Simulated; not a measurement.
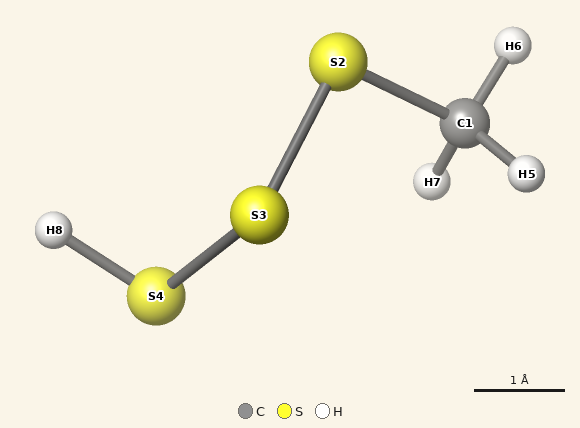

CH₄S₃, before the relaxation. Style: ball-and-stick. Shown from a free direction.

The start comes from PBE-D4/def2-SVP.

The calculation used RKS PBE0-D4/def2-TZVP.

Input file:
```yaml
crystal:
  periodic: [false, false, false]
  atoms:
    - {symbol: C, position_ang: [-0.366220, 1.353633, -0.441368]}
    - {symbol: S, position_ang: [0.884551, 0.665465, 0.696045]}
    - {symbol: S, position_ang: [1.337852, -1.156837, -0.189839]}
    - {symbol: S, position_ang: [-0.194207, -2.519863, 0.309301]}
    - {symbol: H, position_ang: [0.039383, 1.467137, -1.464859]}
    - {symbol: H, position_ang: [-0.642007, 2.349280, -0.037557]}
    - {symbol: H, position_ang: [-1.264922, 0.706042, -0.449847]}
    - {symbol: H, position_ang: [0.297571, -2.921856, 1.522224]}
basis:
  gaussian: {orbitals: def2-TZVP}
hamiltonian: {xc: pbe0, dispersion: d4}
relax: {f_tol: 0.005, max_steps: 150}
```

What does the optimiser find from here?

The largest move after the best rigid fit is that of H8, 0.050 Å. Largest moves by element: H 0.050 Å, S 0.047 Å, C 0.020 Å. Some distances before and after: S3–S4 2.110 → 2.056 Å, S2–S3 2.076 → 2.030 Å, C1–S2 1.825 → 1.801 Å, S4–H8 1.369 → 1.347 Å. The energy falls by 0.073 eV in 5 accepted moves (6 points after the start). The largest force component goes from 0.77 to 0.0044 eV/Å. The line search rejected the trial step at point 5 of the run, counted from 0.

Step by step:

| step | E − E(0), eV | largest force component, eV/Å | note |
| --- | --- | --- | --- |
| 0 | 0.0000 | 0.7746 |  |
| 1 | -0.0664 | 0.2811 |  |
| 2 | -0.0715 | 0.0955 |  |
| 3 | -0.0729 | 0.0465 |  |
| 4 | -0.0731 | 0.0244 |  |
| 5 | -0.0730 | 0.0107 | rejected |
| 6 | -0.0732 | 0.0044 |  |

Final geometry:

```xyz
8

C    -0.3663    1.3340   -0.4354
S     0.8538    0.6351    0.6906
S     1.3078   -1.1403   -0.1820
S    -0.1770   -2.4761    0.3062
H     0.0452    1.4316   -1.4391
H    -0.6157    2.3227   -0.0440
H    -1.2649    0.7171   -0.4471
H     0.3091   -2.8811    1.4948
```

After the run, drawn alike:

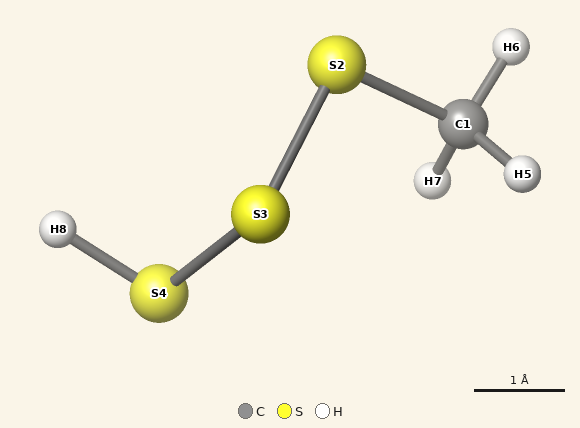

Timing: a run of the PBE0-D4/def2-TZVP relaxation behind this (8 atoms in its input) needed 34 s on 2 threads of Arm Neoverse V1. Command: `dft run in.yaml --threads 2 --pin off --events-out ev --progress --plain --max-ram 4352MiB`. The host was shared with other jobs. The program was a development build.
